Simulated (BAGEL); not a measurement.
**AlSiH4O (SMILES [AlH][O][SiH3]): UHF/3-21G (density fitting with qzvpp-jkfit)**

Aim: the vertical electron affinity of AlSiH4O at UHF/3-21G (density fitting with qzvpp-jkfit), from 2 runs. 

The results are computed with BAGEL 1.2.2.

2 further runs of the same task are left out: 2 set aside as unsound or not needed.

## 1. Starting point

AlSiH4O: 7 atoms, total charge 0, spin state doublet. As SMILES, `[AlH][O][SiH3]`. Geometry: relaxed at PBE0-D4/def2-TZVP. This is one conformer, not always the lowest.

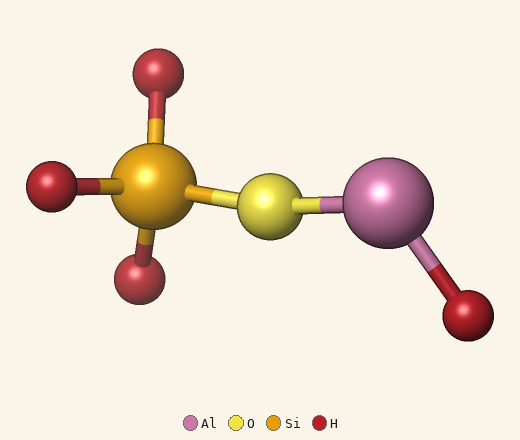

Viewed from a chosen angle; aluminium pink, oxygen yellow, silicon amber, hydrogen red.

## 2. The energy at UHF/3-21G (density fitting with qzvpp-jkfit)

Input file input.json:

```json
{ "bagel" : [

{
  "title" : "molecule",
  "basis" : "3-21g",
  "df_basis" : "qzvpp-jkfit",
  "angstrom" : true,
  "geometry" : [
    { "atom" : "Al", "xyz" : [   -1.643700,   -1.503700,   -0.201100 ] },
    { "atom" : "O", "xyz" : [   -0.403000,   -0.368600,   -0.047300 ] },
    { "atom" : "Si", "xyz" : [    0.870900,    0.567400,    0.335800 ] },
    { "atom" : "H", "xyz" : [   -2.580100,   -1.352800,   -1.500200 ] },
    { "atom" : "H", "xyz" : [    1.204400,    1.463600,   -0.802700 ] },
    { "atom" : "H", "xyz" : [    0.554900,    1.401200,    1.526200 ] },
    { "atom" : "H", "xyz" : [    2.057800,   -0.275200,    0.643500 ] }
  ]
},
{
  "title" : "uhf",
  "nopen" : 1
},
{
  "title" : "print",
  "file" : "orbitals.molden",
  "orbitals" : true
}

]}
```

Run with:

```bash
$ BAGEL_NUM_THREADS=1 BAGEL input.json > input.out
```

Output:

```text
* using 1 threads per process

  ===============================================================
  ===============================================================

  *** Geometry ***

  { "atom" : "Al", "xyz" : [     -3.106143,     -2.841581,     -0.380024 ] },
  { "atom" : "O", "xyz" : [     -0.761560,     -0.696553,     -0.089384 ] },
  { "atom" : "Si", "xyz" : [      1.645762,      1.072231,      0.634570 ] },
  { "atom" : "H", "xyz" : [     -4.875682,     -2.556422,     -2.834967 ] },
  { "atom" : "H", "xyz" : [      2.275986,      2.765803,     -1.516883 ] },
  { "atom" : "H", "xyz" : [      1.048609,      2.647884,      2.884100 ] },
  { "atom" : "H", "xyz" : [      3.888678,     -0.520053,      1.216039 ] },

  Number of auxiliary basis functions:      405

  Since a DF basis is specified, we compute 2- and 3-index integrals:
    o Being stored without compression. Storage requirement is 0.006 GB

  Number of basis functions:       43
  Number of electrons      :       39

    * METHOD: MOLECULE                             0.09

  *** Open-shell HF ***

  === Nuclear Repulsion ===
   131.6628242392

      * DIIS with orbital gradients will be used.

  === UHF iteration (3-21g) ===
      0       -604.64916469          0.06283537           0.03
      1       -604.73277005          0.05071882           0.03
      2       -604.77532374          0.03561125           0.03
      3       -604.81382763          0.00143796           0.03
      4       -604.81435209          0.00050180           0.03
      5       -604.81446323          0.00020526           0.03
      6       -604.81449732          0.00005851           0.03
      7       -604.81450317          0.00002401           0.03
      8       -604.81450443          0.00000658           0.03
      9       -604.81450449          0.00000203           0.03
     10       -604.81450449          0.00000065           0.03
     11       -604.81450449          0.00000024           0.03
     12       -604.81450449          0.00000008           0.03
     13       -604.81450449          0.00000003           0.03
     14       -604.81450449          0.00000001           0.03
     15       -604.81450449          0.00000000           0.03
    * SCF iteration converged.

    * S^2 (UHF) is 0.7566

    * Permanent dipole moment:
           (    0.059822,     0.308384,    -0.284949) a.u.

    * METHOD: UHF                                  0.57

    * METHOD: PRINT                                0.00

  ===============================================================
```

It took 0.82 s on 1 thread of Arm Neoverse V2, shared host.

## 3. The singlet anion

Input file job.json:

```json
{ "bagel": [

{
  "title": "molecule",
  "basis": "3-21g",
  "df_basis": "qzvpp-jkfit",
  "angstrom": true,
  "geometry": [
    { "atom": "Al", "xyz": [   -1.643700,   -1.503700,   -0.201100 ] },
    { "atom": "O", "xyz": [   -0.403000,   -0.368600,   -0.047300 ] },
    { "atom": "Si", "xyz": [    0.870900,    0.567400,    0.335800 ] },
    { "atom": "H", "xyz": [   -2.580100,   -1.352800,   -1.500200 ] },
    { "atom": "H", "xyz": [    1.204400,    1.463600,   -0.802700 ] },
    { "atom": "H", "xyz": [    0.554900,    1.401200,    1.526200 ] },
    { "atom": "H", "xyz": [    2.057800,   -0.275200,    0.643500 ] }
  ]
},
{
  "title": "hf",
  "charge": -1
},
{
  "title": "print",
  "file": "orbitals.molden",
  "orbitals": true
}

]}
```

Run with:

```bash
$ BAGEL_NUM_THREADS=1 BAGEL job.json > job.out
```

Output:

```text
* using 1 threads per process

  ===============================================================
  ===============================================================

  *** Geometry ***

  { "atom" : "Al", "xyz" : [     -3.106143,     -2.841581,     -0.380024 ] },
  { "atom" : "O", "xyz" : [     -0.761560,     -0.696553,     -0.089384 ] },
  { "atom" : "Si", "xyz" : [      1.645762,      1.072231,      0.634570 ] },
  { "atom" : "H", "xyz" : [     -4.875682,     -2.556422,     -2.834967 ] },
  { "atom" : "H", "xyz" : [      2.275986,      2.765803,     -1.516883 ] },
  { "atom" : "H", "xyz" : [      1.048609,      2.647884,      2.884100 ] },
  { "atom" : "H", "xyz" : [      3.888678,     -0.520053,      1.216039 ] },

  Number of auxiliary basis functions:      405

  Since a DF basis is specified, we compute 2- and 3-index integrals:
    o Being stored without compression. Storage requirement is 0.006 GB

  Number of basis functions:       43
  Number of electrons      :       39

    * METHOD: MOLECULE                             0.09

  *** RHF ***

  === Nuclear Repulsion ===
   131.6628242392

      * DIIS with orbital gradients will be used.

  === RHF iteration (3-21g) ===
      0       -604.59835123          0.03331596           0.02
      1       -604.68885334          0.02840113           0.02
      2       -604.79273465          0.00164109           0.02
      3       -604.79475228          0.00045027           0.02
      4       -604.79496460          0.00012491           0.02
      5       -604.79498429          0.00002871           0.02
      6       -604.79498497          0.00000771           0.02
      7       -604.79498502          0.00000176           0.02
      8       -604.79498502          0.00000031           0.02
      9       -604.79498502          0.00000009           0.02
     10       -604.79498502          0.00000003           0.02
     11       -604.79498502          0.00000001           0.02
     12       -604.79498502          0.00000000           0.02
    * SCF iteration converged.

    * Permanent dipole moment:
           (   -2.413651,    -2.539467,     0.120908) a.u.

    * METHOD: HF                                   0.28

    * METHOD: PRINT                                0.00

  ===============================================================
```

It took 0.54 s on 1 thread of Arm Neoverse V2, shared host.

## 4. Summary of results

At UHF/3-21G (density fitting with qzvpp-jkfit):

| quantity | value |
| --- | --- |
| doublet AlSiH4O: total energy | -604.81450 Eh |
| doublet AlSiH4O: dipole moment | 1.08 D |
| doublet AlSiH4O: ⟨S²⟩ | 0.757 |
| singlet anion: total energy | -604.79499 Eh |
| singlet anion: HOMO energy | -0.04 eV |
| singlet anion: LUMO energy | 7.02 eV |
| singlet anion: HOMO–LUMO gap (to an unbound level, set by the basis) | 7.06 eV |
| vertical electron affinity (to the singlet anion) | -0.531 eV |

The anion lies 0.53 eV (12.2 kcal/mol) above the neutral: the electron isn't bound at this level, and such a value depends on the basis. Without diffuse functions anions come out too high. Hartree–Fock misses the correlation that binds many anions.
